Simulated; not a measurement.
CH₂AlNO (AlH2(NCO))

Input

```
crystal:
  periodic: [false, false, false]
  atoms:
    - {symbol: Al, position_ang: [0.619151, 1.070681, 0.000745]}
    - {symbol: H, position_ang: [2.191263, 1.000456, 0.044181]}
    - {symbol: H, position_ang: [-0.222428, 2.400491, -0.039581]}
    - {symbol: N, position_ang: [-0.268562, -0.459867, -0.005206]}
    - {symbol: C, position_ang: [-0.867390, -1.499045, -0.001636]}
    - {symbol: O, position_ang: [-1.452034, -2.512717, 0.001488]}
basis:
  gaussian: {orbitals: def2-TZVP, initial_orbitals: start.molden}
hamiltonian: {xc: pbe0, dispersion: d4}
scf: {omitted_lower_state_checks: [starts]}
output: {orbitals: {seedname: orbitals}}
```

Run with:

```sh
dft run in.yaml --threads 2 --pin off --events-out ev --progress --plain --max-ram 32768MiB --backend cpu
```

Geometry: r2SCAN-D4/def2-TZVP.

Method: RKS PBE0-D4/def2-TZVP.

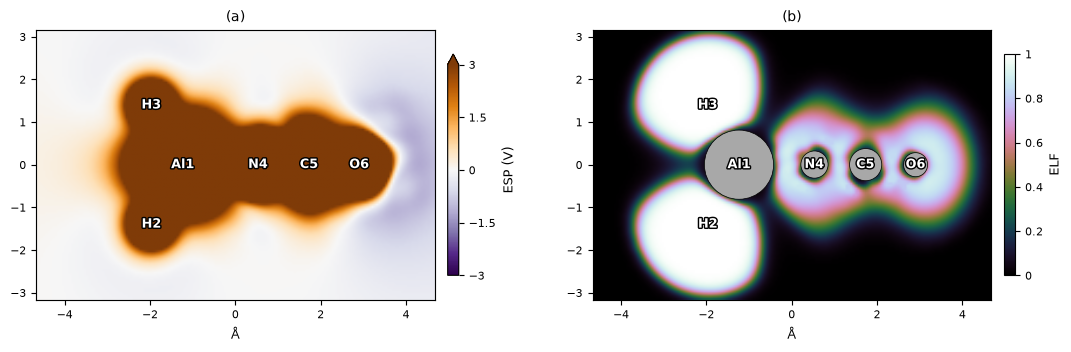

Figure 1. (a) electrostatic potential; (b) ELF on the molecular plane. Grey discs cover the atomic cores in the ELF map.

> Describe what can be read from this map.

- The section cuts through Al, H, N, C and O sites.
- C–O (1.17 Å): the ELF peaks at about 0.85 between the atoms (a multiple bond).
- C–N (1.20 Å): the ELF peaks at about 0.85 between the atoms (a multiple bond).
- Al–N (1.77 Å): the ELF peaks at about 0.90 in the valence shell of N, 0.6 Å from its nucleus, and is about 0.50 at the midpoint.
- Al–H (1.57 Å): the ELF climbs to about 1 towards the hydrogen.
- The ELF also peaks beside O6, away from the bonds: lone-pair regions.
- In this plane, outside the dense part of the molecule, the potential is most negative (−1.2 V) near O6.

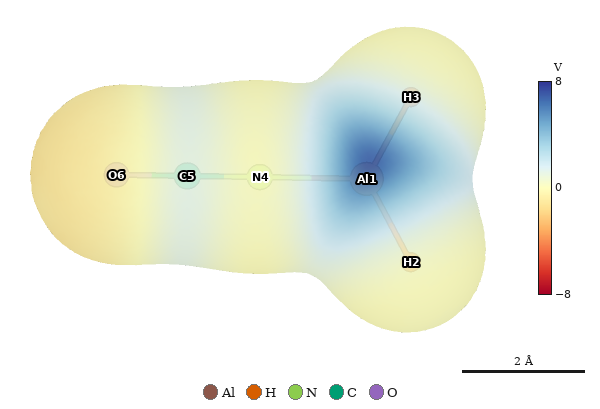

Figure 2. The molecular electrostatic potential painted on the density surface at 0.004 e/bohr³, seen at a tilt; the colour scale runs from red (negative) to blue (positive).

> Describe the electrostatic potential map.

The most negative region (about −1.2 V) lies over O6, the most positive (about +6.6 V) over Al1. O6 is a likely acceptor of a hydrogen bond.

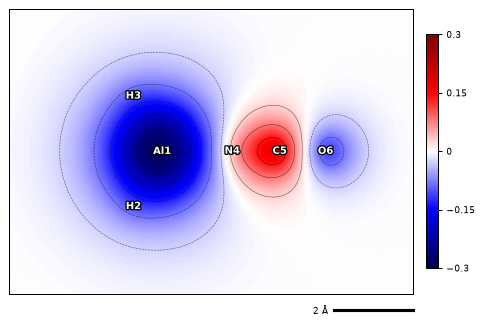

Figure 3. One frontier orbital on a plane 0.8 Å above the molecular plane (values in Å⁻³ᐟ²; the overall sign is arbitrary).

> Which orbital is it: HOMO or LUMO?

The LUMO, at −1.73 eV. It lies mainly on Al1 (about 75 %); it changes sign across the molecular plane (π type).

The PBE0-D4/def2-TZVP single point behind this (6 atoms in its input) took 1.2 s on 2 threads of AMD EPYC 7R13. The host was shared, so the time is rough. The program was a development build.
